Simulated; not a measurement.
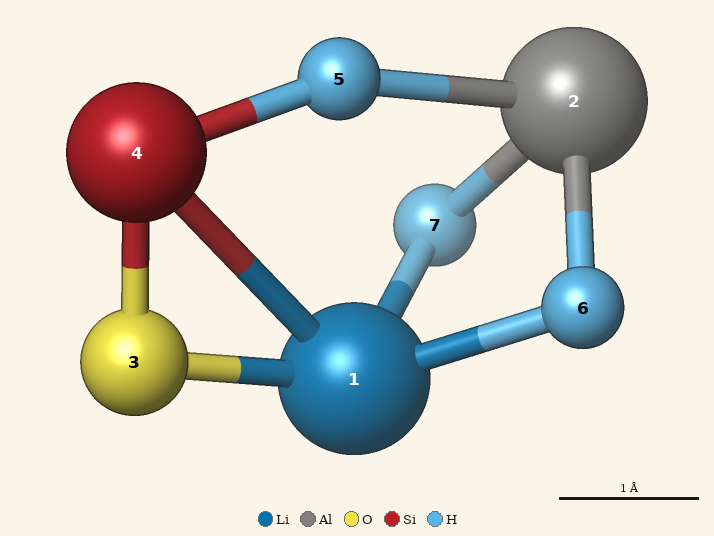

Orthographic view. Distant atoms are faded towards the background colour. State: charge −1, singlet. The geometry was computed by an optimisation with PBE0-D4/def2-TZVPD. No frequency run is at hand to confirm it as a minimum.

Give the geometry as a Z-matrix, atoms in numerical order, with these reference atoms: 2 to 1; 3 to 1, 2; 4 to 3, 1, 2; 5 to 4, 3, 1; 6 to 2, 5, 4; 7 to 2, 6, 1.

```
Li 
Al   1   2.572
O    1   1.814   2   122.3
Si   3   1.573   1   100.8   2     0.1
H    4   1.673   3   102.4   1    -0.2
H    2   1.751   5    81.4   4   -43.6
H    2   1.751   6    85.2   1   -27.8
```

Cost: a run of the PBE0-D4/def2-TZVPD calculation behind this (7 atoms in its input) took 67 s of wall time on 2 threads of Intel Xeon Platinum 8259CL. The host was shared with other jobs. The program was a development build.
